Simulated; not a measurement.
# Lu3TiN: one candidate of a structure search, part 2 of 3

The task: take a trial cell of Lu3TiN to zero force and stress.

DFT PBE, scalar-relativistic, plane waves, PAW.

### 3 Coarse relaxation

Input file input.yaml:

```yaml
crystal:
  lattice:
    - [5.03432548, 0.0, 0.0]
    - [-2.51716274, 4.35985376, 0.0]
    - [0.0, 0.0, 5.05635653]
  atoms:
    - { symbol: Lu, position: [0.5, 0.0, 0.0] }
    - { symbol: Lu, position: [0.0, 0.5, 0.0] }
    - { symbol: Lu, position: [0.5, 0.5, 0.0] }
    - { symbol: Ti, position: [0.0, 0.0, 0.5], spin: 1.0 }
    - { symbol: "N", position: [0.0, 0.0, 0.0] }
basis:
  ecutwfc: 420
kpoints:
  mp_grid: { grid: [6, 6, 4] }
hamiltonian:
  xc: pbe
scf:
  occupations: { method: gaussian, width: 0.1 }
  lower_state_search: "off"
output:
  forces: true
  stress: true
  eigenvalues: true
  populations: true
magnetization:
  spin_polarized: true
relax:
  adjacent_minimum: "off"
  f_tol: 0.04
  max_steps: 70
  cell: { stress_tol: 0.4 }
```

Started as:

```
$ dft run input.yaml --threads 1 --pin off --max-ram 2560MiB --backend cpu --events-out ev --progress --plain --runs-dir out
```

The program printed:

```text
Warning: RAYON_NUM_THREADS=1 ignored (pool sized by the plan → 1); use --threads N
Lu: projections on atomic orbitals take those of the free atom [Kr 4d10] 4f14 5s2 5p6 5d1 6s2, of charge +0.00 (hamiltonian.pseudopotentials.projection_atoms); the dataset's partial waves leave at most 5.1e-5 of an orbital's norm unspanned inside its sphere
Engine: dft, aarch64-unknown-linux-gnu
Pseudopotentials: kind: paw
Pseudopotential: Lu, paw, valence charge 25, recommended cutoff 420 eV (normal), Lu.paw
Pseudopotential: Ti, paw, valence charge 12, recommended cutoff 420 eV (normal), Ti.paw
Pseudopotential: N, paw, valence charge 5, recommended cutoff 420 eV (normal), N.paw
Functional definition: PBE
  parameter kappa = 0.804
  parameter beta = 0.06672455060314922
  exchange = pbe_x(kappa = kappa, mu = beta*pi^2/3)
  correlation = pbe_c(beta = beta)
Crystal: 5 atoms, lattice volume = 110.982 Å³
Basis set: ecut = 420 eV, 2183 PW (Γ), exchange–correlation on 72×72×72 points (8 copies of the dense FFT grid, shifted against one another)
Bands: 56, of which v1, the nominal top of the filled ones, is band 46 counted from 1 (45 counted from 0)
Symmetry: 24 space group operations
Space group: P6/mmm (ITA 191), of the structure as read, at distance tolerance 4.8e-5 Å
Magnetic group: BNS 191.233 (UNI 1463), of the structure as read, at distance tolerance 4.8e-5 Å
k-points: 21 of 144
Non-local potential: Lu, projectors of the file, l = 0: 3, l = 1: 2, l = 2: 2, l = 3: 3
Non-local potential: Ti, projectors of the file, l = 0: 3, l = 1: 2, l = 2: 3, l = 3: 1
Non-local potential: N, projectors of the file, l = 0: 2, l = 1: 2, l = 2: 1
PAW form: soft (Blöchl's): semilocal exchange-correlation on the pseudo side does not see the compensation charge
PAW one-centre angular grid: Lu, 590 points (default); XC on 64 Gauss nodes
PAW one-centre angular grid: Ti, 590 points (default); XC on 64 Gauss nodes
PAW one-centre angular grid: N, 110 points (default); XC on 64 Gauss nodes
Initial density: superposition of atomic densities (chi_scale 0.1, normalization cell, long waves kept (reshape's long-wave potential 0.01 eV rms))
Starting moments: Σ|m| = 1 μB on 1 of 5 sites
Initial wavefunctions: pseudopotential atomic-orbital guess
Functional: x = pbe(κ = 0.804, μ = 0.2195149727645171), c = pbe(β = 0.06672455060314922)
SCF iter   1: F=—  HF=-47083.981654 eV  |F-HF|=—  |Δ(HF+E_count)|=         —  Δρ=8.79e-2 (↑8.79e-2 ↓5.52e-2)  dr2=6.48e1  dr2_m=6.40e-1  M=0.101 μB ∫|m|=0.121 μB  β_m=0.30  ethr=3.10e-3  ⟨swp⟩=6.8  Hψ=10676  notcnv=0  defer=2
preconditioner: auto → Kerker (q_TF=auto, 2.644 Å⁻¹)  [metal: Δε(μ)=0.010 eV  Ē_g=14.605 eV  σ=0.100 eV  W_gap=0.06  n_scr=28 (ndim 8)  ℏωp=32.3 eV  f_vac=0.028  D(μ)=3.23/eV (n_scr^D=20)]
spin=Collinear: Kerker preconditioning applied to the charge; magnetization (m = ρ↑ − ρ↓) channel mixes plain (no charge-response kernel on spin).
SCF iter   2: F=—  HF=-47076.762718 eV  |F-HF|=—  |Δ(HF+E_count)|=    7.22e0  Δρ=4.93e-2 (↑4.93e-2 ↓3.34e-2)  dr2=2.61e1  dr2_m=1.84e-1  M=0.434 μB ∫|m|=0.448 μB  β_m=0.30  ethr=3.10e-3  ⟨swp⟩=4.7  Hψ=5510  notcnv=0  defer=102
SCF iter   3: F=—  HF=-47079.526047 eV  |F-HF|=—  |Δ(HF+E_count)|=    2.76e0  Δρ=1.52e-1 (↑1.52e-1 ↓1.15e-1)  dr2=1.42e2  dr2_m=3.73e-1  M=1.312 μB ∫|m|=1.388 μB  β_m=1.00  ethr=3.10e-3  ⟨swp⟩=5.0  Hψ=5879  notcnv=0  defer=116
SCF iter   4: F=—  HF=-47074.228219 eV  |F-HF|=—  |Δ(HF+E_count)|=    5.30e0  Δρ=2.48e-2 (↑2.48e-2 ↓1.57e-2)  dr2=2.09e0  dr2_m=7.20e-2  M=1.584 μB ∫|m|=1.626 μB  β_m=1.00  ethr=3.10e-3  ⟨swp⟩=4.5  Hψ=5786  notcnv=0  defer=112
SCF iter   5: F=—  HF=-47073.891171 eV  |F-HF|=—  |Δ(HF+E_count)|=   3.37e-1  Δρ=2.26e-2 (↑2.26e-2 ↓7.89e-3)  dr2=1.98e0  dr2_m=7.37e-2  M=1.617 μB ∫|m|=1.653 μB  β_m=0.30  ethr=2.28e-3  ⟨swp⟩=4.5  Hψ=6822  notcnv=0  defer=95
SCF iter   6: F=—  HF=-47073.947194 eV  |F-HF|=—  |Δ(HF+E_count)|=   5.60e-2  Δρ=2.40e-2 (↑2.40e-2 ↓9.77e-3)  dr2=2.38e0  dr2_m=5.83e-2  M=1.584 μB ∫|m|=1.619 μB  β_m=0.30  ethr=2.15e-3  ⟨swp⟩=2.1  Hψ=2740  notcnv=0  defer=95
SCF iter   7: F=—  HF=-47073.786978 eV  |F-HF|=—  |Δ(HF+E_count)|=   1.60e-1  Δρ=5.83e-3 (↑4.38e-3 ↓5.83e-3)  dr2=1.43e-1  dr2_m=3.42e-3  M=1.833 μB ∫|m|=1.869 μB  β_m=1.00  ethr=2.15e-3  ⟨swp⟩=3.4  Hψ=3161  notcnv=0  defer=95
SCF iter   8: F=—  HF=-47073.831974 eV  |F-HF|=—  |Δ(HF+E_count)|=   4.50e-2  Δρ=1.94e-2 (↑1.94e-2 ↓3.25e-3)  dr2=7.46e-1  dr2_m=1.12e-1  M=2.301 μB ∫|m|=2.339 μB  β_m=1.00  ethr=1.55e-4  ⟨swp⟩=3.1  Hψ=5594  notcnv=0  defer=93
SCF iter   9: F=—  HF=-47073.861450 eV  |F-HF|=—  |Δ(HF+E_count)|=   2.95e-2  Δρ=2.02e-2 (↑2.02e-2 ↓5.22e-3)  dr2=1.38e0  dr2_m=6.59e-2  M=2.649 μB ∫|m|=2.703 μB  β_m=1.00  ethr=1.55e-4  ⟨swp⟩=2.0  Hψ=2566  notcnv=0  defer=93
SCF iter  10: F=—  HF=-47073.798751 eV  |F-HF|=—  |Δ(HF+E_count)|=   6.27e-2  Δρ=1.14e-2 (↑1.14e-2 ↓5.36e-3)  dr2=1.03e-1  dr2_m=6.74e-2  M=2.358 μB ∫|m|=2.424 μB  β_m=0.30  ethr=1.55e-4  ⟨swp⟩=3.2  Hψ=5010  notcnv=0  defer=93
SCF iter  11: F=—  HF=-47073.813707 eV  |F-HF|=—  |Δ(HF+E_count)|=   1.50e-2  Δρ=3.54e-3 (↑2.49e-3 ↓3.54e-3)  dr2=5.08e-3  dr2_m=8.94e-3  M=2.476 μB ∫|m|=2.544 μB  β_m=1.00  ethr=1.12e-4  ⟨swp⟩=1.7  Hψ=3007  notcnv=0  defer=91
SCF iter  12: F=—  HF=-47073.835205 eV  |F-HF|=—  |Δ(HF+E_count)|=   2.15e-2  Δρ=5.65e-3 (↑5.65e-3 ↓7.86e-4)  dr2=6.99e-2  dr2_m=8.60e-3  M=2.392 μB ∫|m|=2.459 μB  β_m=0.30  ethr=5.52e-6  ⟨swp⟩=2.7  Hψ=5026  notcnv=0  defer=91
SCF iter  13: F=—  HF=-47073.834848 eV  |F-HF|=—  |Δ(HF+E_count)|=   3.57e-4  Δρ=3.06e-3 (↑3.06e-3 ↓7.70e-4)  dr2=2.85e-2  dr2_m=1.84e-3  M=2.523 μB ∫|m|=2.591 μB  β_m=1.00  ethr=5.52e-6  ⟨swp⟩=2.6  Hψ=4896  notcnv=0  defer=91
SCF iter  14: F=—  HF=-47073.833661 eV  |F-HF|=—  |Δ(HF+E_count)|=   1.19e-3  Δρ=1.06e-3 (↑1.06e-3 ↓8.47e-4)  dr2=2.80e-4  dr2_m=8.99e-4  M=2.497 μB ∫|m|=2.565 μB  β_m=0.30  ethr=5.52e-6  ⟨swp⟩=2.2  Hψ=3846  notcnv=0  defer=90
SCF iter  15: F=—  HF=-47073.834765 eV  |F-HF|=—  |Δ(HF+E_count)|=   1.10e-3  Δρ=7.21e-4 (↑5.20e-4 ↓7.21e-4)  dr2=3.27e-3  dr2_m=2.20e-5  M=2.521 μB ∫|m|=2.589 μB  β_m=0.30  ethr=3.04e-7  ⟨swp⟩=2.8  Hψ=4669  notcnv=0  defer=90
Mixer restart at iter 15: flushing history
spin-set hold released at iteration 15 (site moments' squared step at or under half its running peak, from the soft ceiling on): the magnetisation degrees of freedom join the quasi-Newton model from the next iteration; the mixer history was flushed
SCF iter  16: F=—  HF=-47073.835154 eV  |F-HF|=—  |Δ(HF+E_count)|=   3.89e-4  Δρ=1.16e-3 (↑1.16e-3 ↓4.37e-4)  dr2=1.42e-3  dr2_m=6.21e-4  M=2.496 μB ∫|m|=2.564 μB  β_m=0.27  ethr=3.04e-7  ⟨swp⟩=2.1  Hψ=4253  notcnv=0  defer=90
SCF iter  17: F=—  HF=-47073.835254 eV  |F-HF|=—  |Δ(HF+E_count)|=   1.00e-4  Δρ=3.95e-4 (↑2.28e-4 ↓3.95e-4)  dr2=9.48e-5  dr2_m=9.39e-5  M=2.509 μB ∫|m|=2.577 μB  β_m=0.17  ethr=3.04e-7  ⟨swp⟩=2.0  Hψ=4137  notcnv=0  defer=90
SCF iter  18: F=—  HF=-47073.835435 eV  |F-HF|=—  |Δ(HF+E_count)|=   1.81e-4  Δρ=2.73e-4 (↑2.52e-4 ↓2.73e-4)  dr2=2.63e-5  dr2_m=6.64e-5  M=2.509 μB ∫|m|=2.576 μB  β_m=0.35  ethr=1.03e-7  ⟨swp⟩=1.6  Hψ=2626  notcnv=0  defer=93
SCF iter  19: F=—  HF=-47073.835556 eV  |F-HF|=—  |Δ(HF+E_count)|=   1.21e-4  Δρ=7.82e-5 (↑7.82e-5 ↓5.62e-5)  dr2=8.90e-6  dr2_m=3.22e-6  M=2.512 μB ∫|m|=2.579 μB  β_m=0.41  ethr=2.85e-8  ⟨swp⟩=3.0  Hψ=4880  notcnv=0  defer=93
SCF iter  20: F=—  HF=-47073.835562 eV  |F-HF|=—  |Δ(HF+E_count)|=   6.63e-6  Δρ=2.61e-5 (↑2.16e-5 ↓2.61e-5)  dr2=2.35e-6  dr2_m=3.76e-7  M=2.515 μB ∫|m|=2.581 μB  β_m=0.70  ethr=9.67e-9  ⟨swp⟩=2.4  Hψ=4291  notcnv=0  defer=93
SCF iter  21: F=—  HF=-47073.835564 eV  |F-HF|=—  |Δ(HF+E_count)|=   1.17e-6  Δρ=1.32e-5 (↑1.27e-5 ↓1.32e-5)  dr2=8.97e-7  dr2_m=1.08e-7  M=2.516 μB ∫|m|=2.582 μB  β_m=0.85  ethr=2.55e-9  ⟨swp⟩=2.0  Hψ=3890  notcnv=0  defer=93
SCF iter  22: F=—  HF=-47073.835564 eV  |F-HF|=—  |Δ(HF+E_count)|=   2.55e-7  Δρ=1.29e-5 (↑1.29e-5 ↓4.59e-6)  dr2=3.52e-7  dr2_m=5.29e-8  M=2.517 μB ∫|m|=2.582 μB  β_m=0.93  ethr=9.75e-10  ⟨swp⟩=2.3  Hψ=4176  notcnv=0  defer=93
SCF iter  23: F=—  HF=-47073.835564 eV  |F-HF|=—  |Δ(HF+E_count)|=   6.53e-9  Δρ=9.34e-6 (↑9.34e-6 ↓3.46e-6)  dr2=2.31e-7  dr2_m=2.29e-8  M=2.518 μB ∫|m|=2.582 μB  β_m=0.88  ethr=3.83e-10  ⟨swp⟩=2.2  Hψ=3913  notcnv=0  defer=93
SCF iter  24: F=-47073.835564 eV  HF=-47073.835564 eV  |F-HF|=1.94e-8  |Δ(HF+E_count)|=   1.01e-8  Δρ=3.10e-6 (↑3.10e-6 ↓5.62e-7)  dr2=2.27e-8  dr2_m=2.72e-9  M=2.518 μB ∫|m|=2.582 μB  ethr=1.09e-10  ⟨swp⟩=14.2  Hψ=15042  notcnv=0
SCF 1 converged in 24 iterations: F = -47073.835564 eV  dr2 = 2.27e-8
relax step   1: F+E_penalty+E_count = -47073.83556380 eV  Δ(F+E_penalty+E_count) = +0.000e0 eV  max|allowed force component| = 3.717e-29 eV/Å  Δτ_max = 0.0000 Å  P = +9.626 GPa  Ω = 110.982 Å³  (24 SCF iters, dr2 threshold 1.00e-7 eV, accepted)
[... from here on, the SCF cycles and remarks between the steps are left out ...]
relax step   2: F+E_penalty+E_count = -47075.60245244 eV  Δ(F+E_penalty+E_count) = -1.767e0 eV  max|allowed force component| = 2.330e-29 eV/Å  Δτ_max = 0.0000 Å  P = +2.644 GPa  Ω = 115.159 Å³  energy of the carried Pulay correction = -3.732e-3 eV  (15 SCF iters, dr2 threshold 5.00e-7 eV, accepted)
relax step   3: F+E_penalty+E_count = -47076.88529987 eV  Δ(F+E_penalty+E_count) = -1.283e0 eV  max|allowed force component| = 1.521e-29 eV/Å  Δτ_max = 0.0000 Å  P = -0.409 GPa  Ω = 114.251 Å³  energy of the carried Pulay correction = -3.383e-3 eV  (14 SCF iters, dr2 threshold 5.00e-7 eV, accepted)
relax step   4: F+E_penalty+E_count = -47078.05683481 eV  Δ(F+E_penalty+E_count) = -1.172e0 eV  max|allowed force component| = 2.209e-29 eV/Å  Δτ_max = 0.0000 Å  P = -0.822 GPa  Ω = 111.710 Å³  energy of the carried Pulay correction = -1.703e-3 eV  (14 SCF iters, dr2 threshold 5.00e-7 eV, accepted)
relax step   5: F+E_penalty+E_count = -47079.04080461 eV  Δ(F+E_penalty+E_count) = -9.840e-1 eV  max|allowed force component| = 5.301e-29 eV/Å  Δτ_max = 0.0000 Å  P = +0.743 GPa  Ω = 108.438 Å³  energy of the carried Pulay correction = +6.463e-4 eV  (14 SCF iters, dr2 threshold 5.00e-7 eV, accepted)
relax step   6: F+E_penalty+E_count = -47079.92672123 eV  Δ(F+E_penalty+E_count) = -8.859e-1 eV  max|allowed force component| = 8.204e-29 eV/Å  Δτ_max = 0.0000 Å  P = +0.112 GPa  Ω = 112.075 Å³  energy of the carried Pulay correction = -2.723e-3 eV  (14 SCF iters, dr2 threshold 5.00e-7 eV, accepted)
relax step   7: F+E_penalty+E_count = -47080.04774318 eV  Δ(F+E_penalty+E_count) = -1.210e-1 eV  max|allowed force component| = 1.297e-29 eV/Å  Δτ_max = 0.0000 Å  P = -0.506 GPa  Ω = 116.283 Å³  energy of the carried Pulay correction = -6.343e-3 eV  (13 SCF iters, dr2 threshold 5.00e-7 eV, accepted)
relax step   8: F+E_penalty+E_count = -47080.07014785 eV  Δ(F+E_penalty+E_count) = -2.240e-2 eV  max|allowed force component| = 6.311e-30 eV/Å  Δτ_max = 0.0000 Å  P = -0.039 GPa  Ω = 114.639 Å³  energy of the carried Pulay correction = -4.981e-3 eV  (12 SCF iters, dr2 threshold 5.00e-7 eV, accepted)
relax step   9: F+E_penalty+E_count = -47080.19701433 eV  Δ(F+E_penalty+E_count) = -1.269e-1 eV  max|allowed force component| = 1.325e-29 eV/Å  Δτ_max = 0.0000 Å  P = +1.232 GPa  Ω = 114.639 Å³  stress off target by 1.88e0 GPa  SCF on the basis re-selected at this cell (its energy is not comparable with the rows above)  (10 SCF iters)
relax step  10: F+E_penalty+E_count = -47080.21357761 eV  Δ(F+E_penalty+E_count) = -1.656e-2 eV  max|allowed force component| = 1.515e-29 eV/Å  Δτ_max = 0.0000 Å  P = +0.437 GPa  Ω = 116.850 Å³  energy of the carried Pulay correction = -1.548e-3 eV  (11 SCF iters, dr2 threshold 5.00e-7 eV, accepted)
relax step  11: F+E_penalty+E_count = -47080.21457995 eV  Δ(F+E_penalty+E_count) = -1.002e-3 eV  max|allowed force component| = 1.346e-29 eV/Å  Δτ_max = 0.0000 Å  P = +0.010 GPa  Ω = 117.881 Å³  energy of the carried Pulay correction = -2.360e-3 eV  (11 SCF iters, dr2 threshold 5.00e-7 eV, accepted)
relax step  12: F+E_penalty+E_count = -47080.21694629 eV  Δ(F+E_penalty+E_count) = -2.366e-3 eV  max|allowed force component| = 3.689e-29 eV/Å  Δτ_max = 0.0000 Å  P = +0.010 GPa  Ω = 117.881 Å³  stress off target by 6.88e-2 GPa  SCF on the basis re-selected at this cell (its energy is not comparable with the rows above)  (6 SCF iters)
basis re-selected at this cell: Δ(F+E_penalty+E_count) = -2.366e-3 eV, ΔP = -0.000 GPa vs the last step (what re-selecting the basis moved, of the pressure what is left beyond the Pulay correction that the steps carried, after the strain that the cell walked since its last selection, with what the two solves' SCF thresholds leave and, on support functions, any second-order correction that the steps lacked; it is no measure of the basis error at this ecutwfc). The dense FFT grid was sized anew with the basis: this SCF ran on 45×45×25 points, the steps before it on 40×40×27, so part of this shift can come from that change (see relax.cell in the input reference). This SCF's stress stands 6.88e-2 GPa from its target on what of the cell is left free (relax.cell.stress_tol is 4.00e-1 GPa) and its largest allowed force component is 3.69e-29 eV/Å (relax.f_tol is 4.00e-2 eV/Å): within both
SCF converged after 6 iterations
Magnetization: 1.3127 μB (46.6563 up, 45.3437 down)
Absolute magnetization: 1.4010 μB (∫|ρ↑−ρ↓|, with the PAW one-centre terms)
Spin contamination: 0.0199 ħ² per cell (⟨S²⟩ above its minimum at these occupations)
Per-site moments (μB) at R_I (Å): [(0.10361594578144322, 1.2446836069628173), (0.10361594578144233, 1.2446836069628173), (0.10361594578144251, 1.2446836069628173), (0.2847461257582152, 0.7708660383492679), (-0.03468973377998217, 0.7708660383492679)]
Free energy (F): -47080.216946 eV
Harris-Foulkes:  -47080.216946 eV  (|F-HF|=1.15e-9)
Internal energy: -47080.184736 eV  (E = F + TS)
E sigma→0 (E₀):  -47080.200841 eV
Entropy (-TS):   -0.032210 eV (-6.442 meV/atom)
Fermi energy:    12.542215 eV
--- Per-component energies (eV) ---
  E_band       = -271.730377
  E_kinetic    = 1655.047582
  E_local      = -22404.039235  (includes V_loc(G=0)·N_el)
  E_nonlocal   = 1783.763590
  E_hartree    = 9398.365400
  E_xc         = -810.124638
  E_vxc        = -970.546974  (∫ρ·V_xc dr)
  E_paw        = -23297.341738  (= ΣΔE_a)
  E_vpaw       = 867.309615  (= ΣTr[D̂ρ^β])
  E_aug_tail   = 0.000299  (compensation charges beyond the density's cutoff)
  E_ewald      = -13405.855997
  E_smearing   = -0.032210  (= −TS)
  E_closure    = -0.000000  (closes the sum)
  Σ components = -47080.216946   (vs F -47080.216946, Δ=0.00e0)
--- Forces (eV/Å), atoms counted from 1 ---
  atom   1  Lu     0.00000000     0.00000000     0.00000000
  atom   2  Lu     0.00000000     0.00000000     0.00000000
  atom   3  Lu     0.00000000     0.00000000     0.00000000
  atom   4  Ti     0.00000000     0.00000000     0.00000000
  atom   5  N      0.00000000    -0.00000000     0.00000000
  max |Σ_I F_I| component: 6.80e-29 eV/Å
--- Stress (GPa, compression-positive) ---
        0.049070       0.000000       0.000000
        0.000000       0.049070       0.000000
        0.000000       0.000000      -0.068778
  P = ⅓ Tr σ = 0.0098 GPa (0.098 kbar)
--- Band table (eV; the first three rows and the last of 42) ---
  k-point 0 ↑: bands = ["-44.7578", "-43.9608", "-43.8764", "-43.8764", "-21.0830", "-21.0830", "-20.9992", "-15.3377", "-14.9628", "-14.9628", "-14.5577", "-14.4136", "-14.4136", "-14.3864", "-14.1711", "-14.1711", "-1.9532", "7.1923", "7.2243", "7.2243", "7.2800", "7.2855", "7.2925", "7.2925", "7.2990", "7.2990", "7.3309", "7.3346", "7.3481", "7.3481", "7.3598", "7.3622", "7.3622", "7.3856", "7.3864", "7.3864", "7.3934", "7.4028", "7.4028", "9.3016", "9.3016", "10.5393", "10.5393", "10.9074", "11.1234", "12.7048", "12.7048", "12.9717", "13.3663", "13.3663", "13.5920", "14.0587", "14.3384", "14.3384", "15.7507", "15.7507"]
[... 3 lines left out ...]
--- Relaxed structure (10 steps of the walk, 10 accepted, 2 SCFs on fresh bases) ---
  F+E_penalty+E_count = -47080.21694629 eV   max|allowed force component| = 3.689e-29 eV/Å   (the final SCF, on the basis selected at the relaxed cell)
  cell:  # Å, volume = 117.8815 Å³
    - [6.034829609516691, -2.6901110730783093e-34, 0.0]
    - [-3.0174148047583453, 5.226315749351978, 0.0]
    - [0.0, 0.0, 3.7375323071479656]
  atoms:
    - { symbol: Lu, position: [0.5, -5.1133921986157555e-36, 0.0] }
    - { symbol: Lu, position: [0.0, 0.5, 0.0] }
    - { symbol: Lu, position: [0.5, 0.5, 0.0] }
    - { symbol: Ti, position: [5.2384191558756455e-37, -3.968774597350807e-37, 0.5] }
    - { symbol: N, position: [5.220592614575279e-36, -3.6811822352239367e-37, 0.0] }
--- Löwdin populations: 5 sites ---
  site symbol       q [e]    m [muB]
     0     Lu     24.9032     0.2500
     1     Lu     24.9032     0.2500
     2     Lu     24.9032     0.2500
     3     Ti     11.2598     0.5602
     4      N      5.7389    -0.0478
  spilling = 0.003170 (of n_electrons = 92.000000)
```

Run time: 5.9 min. Hardware: 1 thread of Arm Neoverse V2, shared host; peak memory 0.55 GiB.

Step by step:

```
step  energy from step 1 (eV/cell)  largest force component (eV/Å)  pressure (GPa)  volume (Å³)
   1                        0.0000                          0.0000            9.63       110.98
   2                       -1.7669                          0.0000            2.64       115.16
   3                       -3.0497                          0.0000           -0.41       114.25
   4                       -4.2213                          0.0000           -0.82       111.71
   5                       -5.2052                          0.0000            0.74       108.44
   6                       -6.0912                          0.0000            0.11       112.07
   7                       -6.2122                          0.0000           -0.51       116.28
   8                       -6.2346                          0.0000           -0.04       114.64
   9                       -6.3614                          0.0000            1.23       114.64
  10                       -6.3780                          0.0000            0.44       116.85
  11                       -6.3790                          0.0000            0.01       117.88
  12                       -6.3814                          0.0000            0.01       117.88
```

Step 1 is the start. Steps 9, 12 each repeat the geometry before them on a plane-wave basis chosen anew, so the energy can jump there without any move.

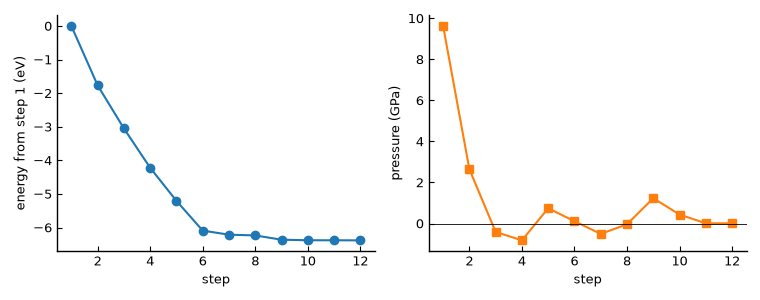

Energy and pressure along the relaxation.

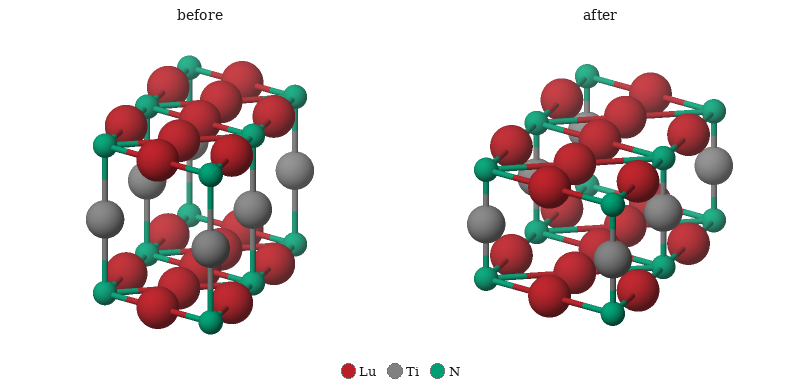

Before and after, at one scale.

|  | before | after | change |
| --- | --- | --- | --- |
| a (Å) | 5.034 | 6.035 | +19.9 % |
| b (Å) | 5.034 | 6.035 | +19.9 % |
| c (Å) | 5.056 | 3.738 | -26.1 % |
| volume (Å³/atom) | 22.20 | 23.58 | +6.2 % |
| shortest distance (Å) | 2.517 | 1.869 | -25.8 % |
| space group (0.01 Å) | P6/mmm | P6/mmm | same |

Forces and stress were held to the start's 24 operations: a distortion of lower symmetry was not tested.

Site by site:

```tsv
atom	moment in the atom's sphere (μB)	Löwdin electrons
Lu1	0.10	24.90
Lu2	0.10	24.90
Lu3	0.10	24.90
Ti4	0.28	11.26
N5	-0.03	5.74
```

The Löwdin counts miss 0.29 of the 92 electrons, which the atomic orbitals do not span, so they are no charges.

(Continued in part 3 of 3.)
